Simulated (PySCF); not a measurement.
Run report: C2H8O2PSi (charge +1), NMR shielding calculation

The run: NMR shielding calculation of C2H8O2PSi, charge +1, SMILES COC(=O)[SiH2][PH3+]. Method and program: GIAO PBE0/pcSseg-1 NMR shielding, non-relativistic, gas phase (PySCF 2.14.0).

The geometry comes from this level: GFN2-xTB, NEB image 2 of 0 to 8. It belongs to a series of runs on one base structure; here: NEB image 2 of 0 to 8. Figures and captions count atoms from 1; the log counts them from 0 in places.

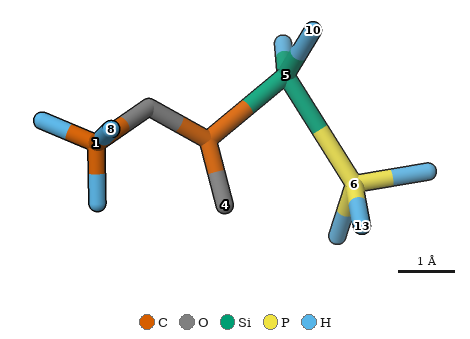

Figure 1. The input geometry (stick view, seen at a tilt; atoms are numbered from 1 in the order of the input).

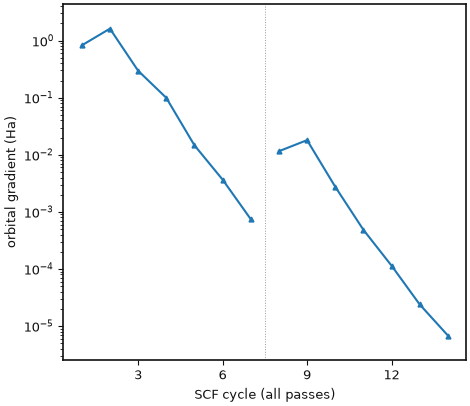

Figure 2. Convergence of the self-consistent field: orbital gradient against the SCF cycle. The dotted line marks the change from a coarse to the final integration grid. The first 7 cycles use a coarse grid, the final grid takes over at cycle 8, and the field converges after 14 cycles in all.

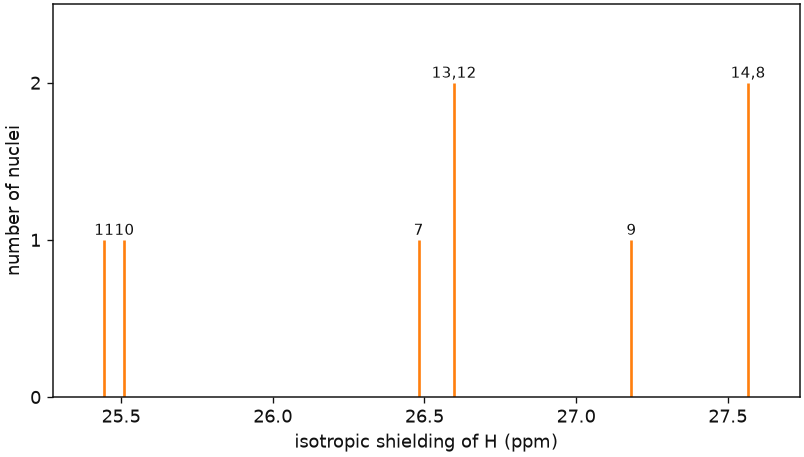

Figure 3. Isotropic shieldings of the hydrogen nuclei in this fixed geometry, labelled by atom number; shielding grows to the right, so chemical shift grows to the left. The least shielded is H11 (25.4 ppm), the most shielded H8 (27.6 ppm).

The input and output of the run follow.

**The input**
```
{"job": {"kind": "nmr", "xc": "PBE0", "basis": "pcSseg-1", "pop": false}, "charge": 1, "multiplicity": 1}
C      2.762600     0.185100     0.442300
O      1.567100    -0.517000     0.818200
C      0.428700    -0.271800     0.259200
O      0.187000     0.412300    -0.724100
Si    -1.129300    -0.862500     1.254400
P     -2.273100     0.364500    -0.358400
H      2.712300     0.548100    -0.582200
H      2.862800     1.022700     1.134500
H      3.593300    -0.502900     0.579700
H     -1.215800    -0.121100     2.512500
H     -1.554400    -2.255500     1.210300
H     -2.306800    -0.127600    -1.637200
H     -2.002800     1.693600    -0.555600
H     -3.632200     0.431600    -0.095800
```

The first line tells a small driver script what to run in PySCF; the rest is the geometry in Å.

Run as:
```bash
OMP_NUM_THREADS=1 python <driver script> task.json out
```

**Output**
```
coarse grid: 12552 points
cycle   1  E = -861.2963821097  dE =  1.022e+00  |g| = 8.260e-01  |ddm| = 3.270e+00
cycle   2  E = -860.9191831699  dE =  3.772e-01  |g| = 1.622e+00  |ddm| = 1.654e+00
cycle   3  E = -861.4118991583  dE = -4.927e-01  |g| = 2.977e-01  |ddm| = 1.288e+00
cycle   4  E = -861.4273673431  dE = -1.547e-02  |g| = 9.977e-02  |ddm| = 2.385e-01
cycle   5  E = -861.4290455993  dE = -1.678e-03  |g| = 1.469e-02  |ddm| = 5.405e-02
cycle   6  E = -861.4290894912  dE = -4.389e-05  |g| = 3.682e-03  |ddm| = 1.728e-02
cycle   7  E = -861.4290925598  dE = -3.069e-06  |g| = 7.464e-04  |ddm| = 4.151e-03
final grid: 111664 points
cycle   8  E = -861.4843052377  dE = -1.163e-05  |g| = 1.155e-02  |ddm| = 1.889e-02
cycle   9  E = -861.4842709177  dE =  3.432e-05  |g| = 1.807e-02  |ddm| = 1.568e-02
cycle  10  E = -861.4843275482  dE = -5.663e-05  |g| = 2.758e-03  |ddm| = 1.065e-02
cycle  11  E = -861.4843289172  dE = -1.369e-06  |g| = 4.856e-04  |ddm| = 1.743e-03
cycle  12  E = -861.4843289588  dE = -4.155e-08  |g| = 1.142e-04  |ddm| = 3.704e-04
cycle  13  E = -861.4843289616  dE = -2.873e-09  |g| = 2.388e-05  |ddm| = 9.736e-05
cycle  14  E = -861.4843289618  dE = -1.141e-10  |g| = 6.825e-06  |ddm| = 2.709e-05
converged SCF energy = -861.4843289618

GIAO shielding tensors (ppm)
atom      isotropic    diamagn.    paramagn.     s11        s22        s33       span
  0 C      127.196     246.362    -119.166     87.108    111.541    182.939     95.831
  1 O      105.935     399.911    -293.976    -84.021    135.786    266.040    350.061
  2 C       -0.576     258.169    -258.745    -85.975     11.565     72.682    158.657
  3 O     -185.969     407.035    -593.004   -538.240   -205.356    185.689    723.929
  4 Si     351.077     879.915    -528.838    249.596    352.888    450.747    201.151
  5 P      506.186     967.745    -461.559    477.638    513.271    527.649     50.011
  6 H       26.481      29.466      -2.985     22.841     25.361     31.240      8.399
  7 H       27.576      28.477      -0.900     23.403     25.713     33.613     10.210
  8 H       27.182      26.982       0.201     23.626     25.381     32.541      8.915
  9 H       25.511      27.804      -2.293     22.252     24.391     29.891      7.639
 10 H       25.444      27.249      -1.805     22.052     24.147     30.135      8.083
 11 H       26.620      28.804      -2.183     22.637     23.590     33.633     10.996
 12 H       26.576      29.277      -2.702     21.998     24.154     33.575     11.578
 13 H       27.558      26.116       1.442     22.993     23.491     36.189     13.197
```

**Summary**

- outcome: converged
- total energy: −861.484329 hartree
- HOMO: −12.67 eV
- LUMO: −5.79 eV
- isotropic shielding, C: −0.6 to 127.2 ppm
- isotropic shielding, O: −186.0 to 105.9 ppm
- isotropic shielding, Si: 351.1 ppm
- isotropic shielding, P: 506.2 ppm
- isotropic shielding, H: 25.4 to 27.6 ppm
- hardware: 1 CPU thread, shared host
- wall time: 38 s
- peak memory: 0.75 GiB

Hardware: one thread of AMD EPYC. The machine was shared with other jobs.
